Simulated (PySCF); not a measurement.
# C3H12BOP: NMR shifts at several levels of theory, part 2 of 2

PySCF 2.14.0. Atoms count from 0. The steps go on from the part before.

## 6. Nuclear shieldings: B3LYP/pcSseg-1

The job: settings as JSON, then the geometry in Å.

```
{"job": {"kind": "nmr", "xc": "B3LYP", "basis": "pcSseg-1", "pop": false}, "charge": 0, "multiplicity": 1}
C     -2.370120    -0.436575     0.789323
C     -1.139133    -0.145786    -0.046231
C     -0.954050     1.330607    -0.332559
O      0.006079    -0.613012     0.663457
B      0.728528    -1.669720     0.274051
P      2.915344     1.241514    -0.864285
H     -2.481207    -1.517688     0.959088
H     -3.276492    -0.069879     0.285659
H     -2.290204     0.059230     1.768891
H     -1.202882    -0.701823    -0.999783
H     -1.822072     1.729439    -0.877488
H     -0.054580     1.506035    -0.941560
H     -0.845031     1.891752     0.608124
H      0.440794    -2.267944    -0.745074
H      1.658809    -1.991741     0.976350
H      2.598336     1.033277     0.510197
H      2.673167    -0.122318    -1.211114
H      4.312973     1.024627    -0.667101
```

Level: GIAO B3LYP/pcSseg-1 NMR shielding, non-relativistic, gas phase.

The program printed:

```text
coarse grid: 14496 points
cycle   1  E = -562.8360566806  dE =  1.157e-01  |g| = 6.776e-01  |ddm| = 3.356e+00
cycle   2  E = -562.6521541861  dE =  1.839e-01  |g| = 1.188e+00  |ddm| = 1.444e+00
cycle   3  E = -562.9224904127  dE = -2.703e-01  |g| = 1.588e-01  |ddm| = 1.053e+00
cycle   4  E = -562.9275335260  dE = -5.043e-03  |g| = 3.975e-02  |ddm| = 1.267e-01
cycle   5  E = -562.9278830496  dE = -3.495e-04  |g| = 7.778e-03  |ddm| = 3.151e-02
cycle   6  E = -562.9278983579  dE = -1.531e-05  |g| = 2.211e-03  |ddm| = 9.517e-03
cycle   7  E = -562.9278994514  dE = -1.093e-06  |g| = 4.671e-04  |ddm| = 2.271e-03
final grid: 132432 points
cycle   8  E = -562.9821507762  dE = -3.455e-05  |g| = 5.020e-03  |ddm| = 1.831e-02
cycle   9  E = -562.9821471782  dE =  3.598e-06  |g| = 6.476e-03  |ddm| = 8.076e-03
cycle  10  E = -562.9821567601  dE = -9.582e-06  |g| = 7.440e-04  |ddm| = 4.557e-03
cycle  11  E = -562.9821568538  dE = -9.367e-08  |g| = 2.473e-04  |ddm| = 7.127e-04
cycle  12  E = -562.9821568645  dE = -1.070e-08  |g| = 6.347e-05  |ddm| = 2.053e-04
cycle  13  E = -562.9821568655  dE = -9.557e-10  |g| = 1.444e-05  |ddm| = 6.078e-05
converged SCF energy = -562.9821568655

GIAO shielding tensors (ppm)
atom      isotropic    diamagn.    paramagn.     s11        s22        s33       span
  0 C      151.463     245.898     -94.434    131.741    143.915    178.734     46.993
  1 C       96.656     243.022    -146.366     67.855     73.436    148.677     80.822
  2 C      152.184     248.282     -96.098    134.722    145.931    175.897     41.175
  3 O       56.491     400.544    -344.054   -140.233     20.271    289.434    429.667
  4 B       52.159     197.898    -145.739     25.870     36.659     93.950     68.080
  5 P      548.125     966.870    -418.746    503.178    568.312    572.884     69.707
  6 H       30.127      29.094       1.034     26.514     28.039     35.829      9.314
  7 H       30.338      28.352       1.987     26.482     28.241     36.292      9.810
  8 H       29.948      29.357       0.592     27.044     28.617     34.184      7.140
  9 H       27.438      32.766      -5.328     25.803     27.205     29.306      3.503
 10 H       30.357      30.051       0.306     26.398     28.612     36.061      9.663
 11 H       29.873      32.109      -2.236     25.375     27.814     36.431     11.056
 12 H       30.004      31.178      -1.174     27.470     28.835     33.708      6.238
 13 H       26.228      32.368      -6.140     23.804     27.129     27.750      3.946
 14 H       26.399      31.840      -5.441     25.041     26.427     27.728      2.687
 15 H       29.234      31.689      -2.455     24.278     28.278     35.148     10.870
 16 H       29.816      31.908      -2.091     24.593     28.947     35.909     11.316
 17 H       29.317      28.671       0.646     25.113     25.778     37.060     11.947
```

Wall time 18 s (1 thread, shared host).

Key values: δ C1 82.6, C0 27.8, C2 27.1, O3 277.5, H13 5.16, H14 4.98 ppm.

## 7. Shielding tensors: PBE0/pcSseg-1

The job, as its differences from that of step 6:

```diff
@@ -1,2 +1,2 @@
-{"job": {"kind": "nmr", "xc": "B3LYP", "basis": "pcSseg-1", "pop": false}, "charge": 0, "multiplicity": 1}
+{"job": {"kind": "nmr", "xc": "PBE0", "basis": "pcSseg-1", "pop": false}, "charge": 0, "multiplicity": 1}
 C     -2.370120    -0.436575     0.789323
```

Method: GIAO PBE0/pcSseg-1 NMR shielding, non-relativistic, gas phase.

The program printed:

```text
coarse grid: 14496 points
cycle   1  E = -562.4173367016  dE =  1.326e-01  |g| = 5.985e-01  |ddm| = 3.332e+00
cycle   2  E = -562.3127495578  dE =  1.046e-01  |g| = 9.606e-01  |ddm| = 1.163e+00
cycle   3  E = -562.4873601078  dE = -1.746e-01  |g| = 1.214e-01  |ddm| = 7.983e-01
cycle   4  E = -562.4902592151  dE = -2.899e-03  |g| = 3.085e-02  |ddm| = 9.516e-02
cycle   5  E = -562.4904685144  dE = -2.093e-04  |g| = 5.435e-03  |ddm| = 2.451e-02
cycle   6  E = -562.4904760232  dE = -7.509e-06  |g| = 1.412e-03  |ddm| = 6.638e-03
final grid: 132432 points
cycle   7  E = -562.5373110679  dE = -3.110e-05  |g| = 1.085e-02  |ddm| = 2.519e-02
cycle   8  E = -562.5372872231  dE =  2.384e-05  |g| = 1.597e-02  |ddm| = 1.642e-02
cycle   9  E = -562.5373344188  dE = -4.720e-05  |g| = 1.741e-03  |ddm| = 9.970e-03
cycle  10  E = -562.5373350798  dE = -6.610e-07  |g| = 1.991e-04  |ddm| = 1.571e-03
cycle  11  E = -562.5373350881  dE = -8.311e-09  |g| = 7.295e-05  |ddm| = 2.444e-04
cycle  12  E = -562.5373350894  dE = -1.287e-09  |g| = 1.664e-05  |ddm| = 7.625e-05
cycle  13  E = -562.5373350894  dE = -6.094e-11  |g| = 4.122e-06  |ddm| = 1.599e-05
converged SCF energy = -562.5373350894

GIAO shielding tensors (ppm)
atom      isotropic    diamagn.    paramagn.     s11        s22        s33       span
  0 C      157.352     246.986     -89.634    138.108    150.289    183.659     45.551
  1 C      103.723     243.352    -139.628     75.352     80.335    155.484     80.133
  2 C      157.999     249.187     -91.188    140.812    152.278    180.908     40.096
  3 O       62.272     399.565    -337.293   -137.930     27.961    296.786    434.715
  4 B       54.975     198.418    -143.443     27.788     39.440     97.698     69.910
  5 P      569.469     967.102    -397.633    521.726    590.903    595.779     74.054
  6 H       30.010      28.998       1.012     26.202     27.819     36.010      9.808
  7 H       30.249      28.406       1.843     26.226     28.037     36.482     10.256
  8 H       29.834      29.189       0.645     26.737     28.431     34.333      7.595
  9 H       27.317      32.682      -5.365     25.557     26.990     29.405      3.849
 10 H       30.261      30.106       0.155     26.132     28.388     36.264     10.132
 11 H       29.748      31.825      -2.078     25.049     27.554     36.640     11.592
 12 H       29.889      30.987      -1.099     27.225     28.584     33.857      6.632
 13 H       26.026      32.109      -6.084     23.594     26.918     27.565      3.970
 14 H       26.171      31.619      -5.448     24.830     26.173     27.510      2.679
 15 H       29.059      31.364      -2.305     23.981     27.981     35.215     11.234
 16 H       29.651      31.599      -1.949     24.307     28.657     35.988     11.682
 17 H       29.133      28.488       0.645     24.792     25.430     37.178     12.385
```

It took 18 s on 1 thread, shared host.

This run: δ C1 80.7, C0 27.1, C2 26.4, O3 272.3, H13 5.24, H14 5.10 ppm.

## 8. Shielding tensors: mPW1PW91/pcSseg-1

The job, as its differences from that of step 7:

```diff
@@ -1,2 +1,2 @@
-{"job": {"kind": "nmr", "xc": "PBE0", "basis": "pcSseg-1", "pop": false}, "charge": 0, "multiplicity": 1}
+{"job": {"kind": "nmr", "xc": "mPW1PW91", "basis": "pcSseg-1", "pop": false}, "charge": 0, "multiplicity": 1}
 C     -2.370120    -0.436575     0.789323
```

With the program's defaults for keys left out, this is: GIAO mPW1PW91/pcSseg-1 NMR shielding, non-relativistic, gas phase.

The program printed:

```text
coarse grid: 14496 points
cycle   1  E = -562.7796975072  dE =  1.325e-01  |g| = 6.138e-01  |ddm| = 3.334e+00
cycle   2  E = -562.6677160269  dE =  1.120e-01  |g| = 9.895e-01  |ddm| = 1.188e+00
cycle   3  E = -562.8526985320  dE = -1.850e-01  |g| = 1.224e-01  |ddm| = 8.186e-01
cycle   4  E = -562.8556552151  dE = -2.957e-03  |g| = 3.154e-02  |ddm| = 9.675e-02
cycle   5  E = -562.8558752292  dE = -2.200e-04  |g| = 5.475e-03  |ddm| = 2.492e-02
cycle   6  E = -562.8558828759  dE = -7.647e-06  |g| = 1.405e-03  |ddm| = 6.703e-03
final grid: 132432 points
cycle   7  E = -562.9033209869  dE = -3.456e-05  |g| = 7.958e-03  |ddm| = 2.436e-02
cycle   8  E = -562.9033091099  dE =  1.188e-05  |g| = 1.149e-02  |ddm| = 1.232e-02
cycle   9  E = -562.9033335276  dE = -2.442e-05  |g| = 1.341e-03  |ddm| = 7.290e-03
cycle  10  E = -562.9033339026  dE = -3.750e-07  |g| = 1.802e-04  |ddm| = 1.234e-03
cycle  11  E = -562.9033339091  dE = -6.546e-09  |g| = 6.819e-05  |ddm| = 2.159e-04
cycle  12  E = -562.9033339102  dE = -1.095e-09  |g| = 1.418e-05  |ddm| = 7.313e-05
cycle  13  E = -562.9033339103  dE = -4.934e-11  |g| = 3.187e-06  |ddm| = 1.370e-05
converged SCF energy = -562.9033339103

GIAO shielding tensors (ppm)
atom      isotropic    diamagn.    paramagn.     s11        s22        s33       span
  0 C      156.504     246.912     -90.407    137.484    149.520    182.508     45.025
  1 C      103.083     243.573    -140.490     74.923     79.638    154.688     79.765
  2 C      157.167     249.220     -92.053    140.145    151.530    179.827     39.682
  3 O       64.739     399.840    -335.101   -134.235     31.337    297.115    431.350
  4 B       55.312     198.351    -143.039     28.495     39.821     97.620     69.126
  5 P      564.474     967.256    -402.782    518.008    585.243    590.169     72.161
  6 H       30.058      29.036       1.022     26.272     27.888     36.013      9.741
  7 H       30.302      28.418       1.884     26.302     28.103     36.499     10.197
  8 H       29.882      29.233       0.649     26.795     28.488     34.362      7.567
  9 H       27.380      32.778      -5.399     25.654     27.027     29.458      3.804
 10 H       30.317      30.146       0.170     26.209     28.456     36.285     10.076
 11 H       29.796      31.916      -2.120     25.122     27.631     36.635     11.513
 12 H       29.936      31.062      -1.125     27.285     28.635     33.889      6.603
 13 H       26.125      32.200      -6.075     23.696     26.998     27.681      3.985
 14 H       26.267      31.706      -5.439     24.908     26.280     27.612      2.704
 15 H       29.107      31.489      -2.382     24.052     28.058     35.212     11.160
 16 H       29.701      31.726      -2.026     24.380     28.736     35.987     11.607
 17 H       29.195      28.545       0.649     24.875     25.529     37.180     12.305
```

Run time: 18 s. Hardware: 1 thread, shared host.

Key values: δ C1 80.5, C0 27.0, C2 26.4, O3 268.6, H13 5.19, H14 5.05 ppm.

## 9. Run by run: NMR shifts

Shifts (ppm) of some atoms, chosen among heavy atoms and hydrogens apart, with basis size and wall time:

| run | C1 | C2 | H13 | H14 | O3 | B4 | P5 | functions | time |
| --- | --- | --- | --- | --- | --- | --- | --- | --- | --- |
| KT2/pcSseg-1 | 83.0 | 27.0 | 5.29 | 5.09 | 285.0 | 41.7 | -255.0 | 169 | 28 s |
| KT3/pcSseg-1 | 80.9 | 26.0 | 5.10 | 4.95 | 266.9 | 40.3 | -237.3 | 169 | 28 s |
| B97-D/pcSseg-1 | 82.8 | 26.8 | 5.19 | 4.99 | 271.7 | 41.5 | -241.5 | 169 | 29 s |
| B3LYP/pcSseg-1 | 82.6 | 27.1 | 5.16 | 4.98 | 277.5 | 45.7 | -250.7 | 169 | 18 s |
| PBE0/pcSseg-1 | 80.7 | 26.4 | 5.24 | 5.10 | 272.3 | 45.8 | -259.3 | 169 | 18 s |
| mPW1PW91/pcSseg-1 | 80.5 | 26.4 | 5.19 | 5.05 | 268.6 | 45.5 | -256.0 | 169 | 18 s |

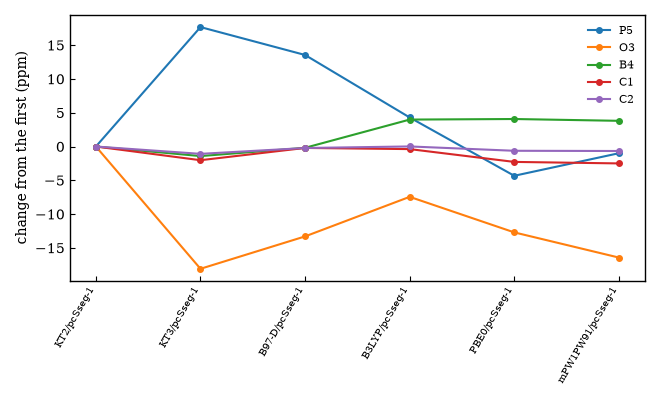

How five of the tabulated atoms move from run to run.

## 10. Outcome

What follows sums up all 2 parts.

| quantity | value |
| --- | --- |
| point group | C1 |
| rotational constants (main isotopes) | 4.19, 1.06, 0.88 GHz |
| ¹³C shifts against TMS (KT2/pcSseg-1) | 83.0, 27.3, 27.0 ppm |
| ¹H shifts against TMS (KT2/pcSseg-1) | 5.29, 5.09, 4.05, 2.08, 2.06, 1.55, 1.48, 1.38, 1.34, 1.23, 1.08, 1.08 ppm |
| ¹⁷O shifts against H2O (KT2/pcSseg-1) | 285.0 ppm |
| ¹¹B shifts against BF3·OEt2 (KT2/pcSseg-1) | 41.7 ppm |
| ³¹P shifts against H3PO4 (KT2/pcSseg-1) | -255.0 ppm |
| range of the shift of P5 | -259.3 to -237.3 ppm |

Single values in the summary come from the first run of each kind that ended normally (KT2/pcSseg-1), which need not be the best level. Relaxing lowered the energy by 0.144 eV in 3 steps; the close pair that moved most is B4–P5, from 3.735 to 3.815 Å. No frequency check was run at this level, so the end point may be a saddle. The structure rearranged or came apart on optimisation; the results belong to the end geometry, not to the formula as drawn. Shifts at one fixed geometry are not the observed spectrum, which averages over the motion. At KT2/pcSseg-1: The largest span, 431 ppm, is at O3, where the paramagnetic term is -355 ppm. Across the 6 runs the shift of P5 moves most, between -259.3 (PBE0/pcSseg-1) and -237.3 ppm (KT3/pcSseg-1). Most of that comes from the computed reference, not from the atom's own shielding.
